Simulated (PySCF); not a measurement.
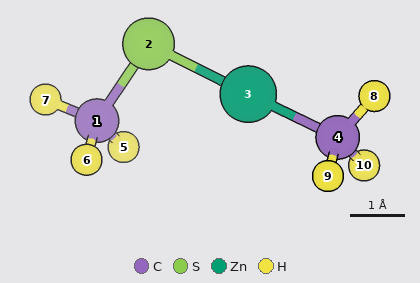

*The structure as given in the input (ball-and-stick view, seen at a tilt; atoms are numbered from 1 in the order of the input). Sticks mark near contacts.*

Bond lengths as drawn: C–H 1.09 Å, C–S 1.82 Å, C–Zn 1.94 Å and S–Zn 2.17 Å.

# Property calculation, with input and output: C2H6SZn

C2H6SZn, SMILES C[S][Zn][CH3], computed with HF/aug-cc-pVDZ, RHF (PySCF 2.14.0).

The geometry comes from this level: PBE0-D4/def2-TZVP.

### Input (job.py)
```python
import numpy
from pyscf import gto, scf, lo

molecule = gto.M(
    atom=[
    ('C', (-0.661200, 1.983700, -1.134600)),
    ('S', (0.817800, 1.780200, -0.085700)),
    ('Zn', (0.661800, -0.297400, 0.534300)),
    ('C', (0.549100, -2.144500, 1.102600)),
    ('H', (-0.636700, 1.325200, -2.002000)),
    ('H', (-1.581100, 1.820500, -0.574500)),
    ('H', (-0.653000, 3.015100, -1.487100)),
    ('H', (1.405900, -2.402700, 1.729000)),
    ('H', (-0.361300, -2.316500, 1.680600)),
    ('H', (0.542100, -2.814500, 0.240200)),
],
    basis='aug-cc-pvdz',
    verbose=3,
    spin=0,
    max_memory=40,
)

myscf = molecule.RHF()
myscf.max_cycle = 60
myscf.direct_scf_tol = 1e-13
myscf.conv_tol = 1e-08
myscf.kernel()

energy = myscf.e_tot
print(f'total energy: {energy:.8f} hartree')
myscf.analyze()
quad = myscf.quad_moment()
occ = myscf.mo_coeff[:, myscf.mo_occ > 0]
iaos = lo.vec_lowdin(lo.iao.iao(molecule, occ), myscf.get_ovlp())
c = iaos.T @ myscf.get_ovlp() @ occ
pop_iao, q_iao = scf.hf.mulliken_pop(lo.iao.reference_mol(molecule), (c * myscf.mo_occ[myscf.mo_occ > 0]) @ c.T, numpy.eye(c.shape[0]), verbose=0)
print('IAO charges', numpy.round(q_iao, 4))
```

Launch command:
```bash
OMP_NUM_THREADS=1 python job.py
```

### The program's output
```
converged SCF energy = -2254.63520597209
total energy: -2254.63520597 hartree
**** MO energy ****
MO #1   energy= -353.328666818168  occ= 2
MO #2   energy= -91.9161011315734  occ= 2
MO #3   energy= -44.3898906619891  occ= 2
MO #4   energy= -38.9550562366373  occ= 2
MO #5   energy= -38.9546432913949  occ= 2
MO #6   energy= -38.9507937488221  occ= 2
MO #7   energy= -11.2578913685141  occ= 2
MO #8   energy= -11.2037801591297  occ= 2
MO #9   energy= -8.91969009777381  occ= 2
MO #10  energy= -6.6016450700846   occ= 2
MO #11  energy= -6.60023021255948  occ= 2
MO #12  energy= -6.59881486135459  occ= 2
MO #13  energy= -5.66616834863857  occ= 2
MO #14  energy= -3.8713117502631   occ= 2
MO #15  energy= -3.87038130981665  occ= 2
MO #16  energy= -3.86810184353006  occ= 2
MO #17  energy= -1.01344866182516  occ= 2
MO #18  energy= -0.921482759606286 occ= 2
MO #19  energy= -0.844232353278164 occ= 2
MO #20  energy= -0.816942491951687 occ= 2
MO #21  energy= -0.81689704394431  occ= 2
MO #22  energy= -0.814314250845214 occ= 2
MO #23  energy= -0.813669202388186 occ= 2
MO #24  energy= -0.781236493591758 occ= 2
MO #25  energy= -0.583561533717411 occ= 2
MO #26  energy= -0.581411744469805 occ= 2
MO #27  energy= -0.536452535793791 occ= 2
MO #28  energy= -0.536128796008148 occ= 2
MO #29  energy= -0.478217620435336 occ= 2
MO #30  energy= -0.421300746232536 occ= 2
MO #31  energy= -0.366538520848001 occ= 2
MO #32  energy= -0.336458074413213 occ= 2
MO #33  energy= 0.0212827456819866 occ= 0
MO #34  energy= 0.0294988918687668 occ= 0
MO #35  energy= 0.0339374824940855 occ= 0
MO #36  energy= 0.039485281178339  occ= 0
MO #37  energy= 0.0588590140303147 occ= 0
MO #38  energy= 0.0687415799718408 occ= 0
MO #39  energy= 0.0696473498244752 occ= 0
MO #40  energy= 0.0767703000206877 occ= 0
MO #41  energy= 0.0813740567547262 occ= 0
MO #42  energy= 0.0915929149311709 occ= 0
MO #43  energy= 0.0959968013670398 occ= 0
MO #44  energy= 0.104706526086197  occ= 0
MO #45  energy= 0.115057331522365  occ= 0
MO #46  energy= 0.128925364774424  occ= 0
MO #47  energy= 0.139103073246118  occ= 0
MO #48  energy= 0.151538369157808  occ= 0
MO #49  energy= 0.157218020547461  occ= 0
MO #50  energy= 0.159495196803712  occ= 0
MO #51  energy= 0.171779015991244  occ= 0
MO #52  energy= 0.176620667079907  occ= 0
MO #53  energy= 0.185333358871898  occ= 0
MO #54  energy= 0.186246628523569  occ= 0
MO #55  energy= 0.202254625089003  occ= 0
MO #56  energy= 0.228666313375349  occ= 0
MO #57  energy= 0.241048785249117  occ= 0
MO #58  energy= 0.253889682586862  occ= 0
MO #59  energy= 0.258075454673478  occ= 0
MO #60  energy= 0.270230596154731  occ= 0
MO #61  energy= 0.286389384427683  occ= 0
MO #62  energy= 0.294552373818429  occ= 0
MO #63  energy= 0.311962438280695  occ= 0
MO #64  energy= 0.316484224234708  occ= 0
MO #65  energy= 0.331505005827422  occ= 0
MO #66  energy= 0.346992289375164  occ= 0
MO #67  energy= 0.353142376826597  occ= 0
MO #68  energy= 0.357591871108996  occ= 0
MO #69  energy= 0.362303956978855  occ= 0
MO #70  energy= 0.383351826756599  occ= 0
MO #71  energy= 0.403982860940662  occ= 0
MO #72  energy= 0.411677996180258  occ= 0
MO #73  energy= 0.42940130641187   occ= 0
MO #74  energy= 0.434294676040247  occ= 0
MO #75  energy= 0.446849554079489  occ= 0
MO #76  energy= 0.457991543609415  occ= 0
MO #77  energy= 0.465642351058238  occ= 0
MO #78  energy= 0.472637427344867  occ= 0
MO #79  energy= 0.477607545342655  occ= 0
MO #80  energy= 0.506137429762181  occ= 0
MO #81  energy= 0.519101313190347  occ= 0
MO #82  energy= 0.530341503192298  occ= 0
MO #83  energy= 0.542358423919318  occ= 0
MO #84  energy= 0.550894472956136  occ= 0
MO #85  energy= 0.561772265592569  occ= 0
MO #86  energy= 0.57725877776732   occ= 0
MO #87  energy= 0.582216739145734  occ= 0
MO #88  energy= 0.604519398877206  occ= 0
MO #89  energy= 0.612381338531711  occ= 0
MO #90  energy= 0.615612697153416  occ= 0
MO #91  energy= 0.633398583923731  occ= 0
MO #92  energy= 0.649304800157453  occ= 0
MO #93  energy= 0.649621445128015  occ= 0
MO #94  energy= 0.665161544038163  occ= 0
MO #95  energy= 0.666284909714758  occ= 0
MO #96  energy= 0.684335003523142  occ= 0
MO #97  energy= 0.684712973451171  occ= 0
MO #98  energy= 0.694288657496977  occ= 0
MO #99  energy= 0.699801356068245  occ= 0
MO #100 energy= 0.701887262434022  occ= 0
MO #101 energy= 0.742204533649758  occ= 0
MO #102 energy= 0.748546715717197  occ= 0
MO #103 energy= 0.766618629846645  occ= 0
MO #104 energy= 0.799071673823887  occ= 0
MO #105 energy= 0.808591445549999  occ= 0
MO #106 energy= 0.831633691748482  occ= 0
MO #107 energy= 0.844284585680358  occ= 0
MO #108 energy= 0.991203718377275  occ= 0
MO #109 energy= 1.00108118246856   occ= 0
MO #110 energy= 1.01214677885289   occ= 0
MO #111 energy= 1.0138908628455    occ= 0
MO #112 energy= 1.04154142418791   occ= 0
MO #113 energy= 1.06060733905865   occ= 0
MO #114 energy= 1.09012475948968   occ= 0
MO #115 energy= 1.12009638339303   occ= 0
MO #116 energy= 1.13496166747922   occ= 0
MO #117 energy= 1.15026534028081   occ= 0
MO #118 energy= 1.16256674583696   occ= 0
MO #119 energy= 1.17214246655884   occ= 0
MO #120 energy= 1.20442515241236   occ= 0
MO #121 energy= 1.22839660244278   occ= 0
MO #122 energy= 1.25281509237137   occ= 0
MO #123 energy= 1.29941661323714   occ= 0
MO #124 energy= 1.30542184274544   occ= 0
MO #125 energy= 1.32329586551506   occ= 0
MO #126 energy= 1.34798595621624   occ= 0
MO #127 energy= 1.43123688362971   occ= 0
MO #128 energy= 1.44269070879165   occ= 0
MO #129 energy= 1.44823922173341   occ= 0
MO #130 energy= 1.45208671712413   occ= 0
MO #131 energy= 1.49098897068479   occ= 0
MO #132 energy= 1.56775782351448   occ= 0
MO #133 energy= 1.57912908663554   occ= 0
MO #134 energy= 1.61988877296087   occ= 0
MO #135 energy= 1.6772610761531    occ= 0
MO #136 energy= 1.76566028269213   occ= 0
MO #137 energy= 1.81175978434838   occ= 0
MO #138 energy= 1.81974942505641   occ= 0
MO #139 energy= 1.84978439683266   occ= 0
MO #140 energy= 1.88145723980204   occ= 0
MO #141 energy= 1.89882569979291   occ= 0
MO #142 energy= 1.90171230237911   occ= 0
MO #143 energy= 1.93376100970866   occ= 0
MO #144 energy= 1.96084426046969   occ= 0
MO #145 energy= 1.98161184996865   occ= 0
MO #146 energy= 2.00666308621646   occ= 0
MO #147 energy= 2.01249247631652   occ= 0
MO #148 energy= 2.02640185034767   occ= 0
MO #149 energy= 2.06638511174349   occ= 0
MO #150 energy= 2.07958223527233   occ= 0
MO #151 energy= 2.10331049383539   occ= 0
MO #152 energy= 2.12661540379732   occ= 0
MO #153 energy= 2.18766662533639   occ= 0
MO #154 energy= 2.23088000440736   occ= 0
MO #155 energy= 2.23129582606136   occ= 0
MO #156 energy= 2.26722774745993   occ= 0
MO #157 energy= 2.2690622142808    occ= 0
MO #158 energy= 2.27811543766171   occ= 0
MO #159 energy= 2.30228563501078   occ= 0
MO #160 energy= 2.31866146020353   occ= 0
MO #161 energy= 2.44852748531553   occ= 0
MO #162 energy= 2.52728491267796   occ= 0
MO #163 energy= 2.53723690264186   occ= 0
MO #164 energy= 2.55228004724807   occ= 0
MO #165 energy= 2.68331711997465   occ= 0
MO #166 energy= 2.68957186739252   occ= 0
MO #167 energy= 2.71895208246118   occ= 0
MO #168 energy= 2.84691217311985   occ= 0
MO #169 energy= 2.88829554322264   occ= 0
MO #170 energy= 2.93702471354571   occ= 0
MO #171 energy= 2.97530295160038   occ= 0
MO #172 energy= 2.98419913896032   occ= 0
MO #173 energy= 2.99703068848908   occ= 0
MO #174 energy= 3.8411032938563    occ= 0
MO #175 energy= 4.35610278126012   occ= 0
MO #176 energy= 4.36742659436754   occ= 0
MO #177 energy= 4.53926987414365   occ= 0
MO #178 energy= 4.63502144246801   occ= 0
MO #179 energy= 5.04322029651828   occ= 0
MO #180 energy= 7.09136188955916   occ= 0
MO #181 energy= 7.09576282950196   occ= 0
MO #182 energy= 7.16390768172884   occ= 0
MO #183 energy= 7.18096660643932   occ= 0
MO #184 energy= 7.31997857154863   occ= 0
MO #185 energy= 7.34604616399828   occ= 0
MO #186 energy= 7.58621651239947   occ= 0
 ** Mulliken atomic charges  **
charge of    0C =     -0.30654
charge of    1S =     -0.64307
charge of    2Zn =      1.18996
charge of    3C =     -0.81401
charge of    4H =      0.09511
charge of    5H =      0.09510
charge of    6H =      0.10937
charge of    7H =      0.09202
charge of    8H =      0.09107
charge of    9H =      0.09101
Dipole moment(X, Y, Z, Debye): -1.26141, -1.39948, -0.34724
Traceless quadrupole moment (Debye*A):

IAO charges [-0.4364 -0.6665  1.294  -0.9745  0.1308  0.1308  0.1468  0.1255  0.1247
  0.1246]
```

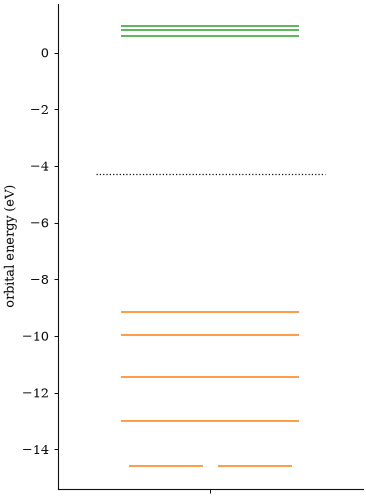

*Orbital energies near the frontier; the dotted line parts filled from empty levels, and levels within 0.02 eV of each other stand side by side.*

Highest filled −9.16 eV, lowest empty 0.58 eV, 9.74 eV apart.

### Summary

- outcome: converged
- total energy: −2254.635206 hartree
- basis functions: 186
- HOMO: −9.16 eV
- LUMO: 0.58 eV
- dipole moment: 1.92 D
- hardware: 1 thread of Intel Xeon @ 2.70GHz, 189 GiB of memory available, shared host
- wall time: 2.1 min
- peak memory: 0.13 GiB
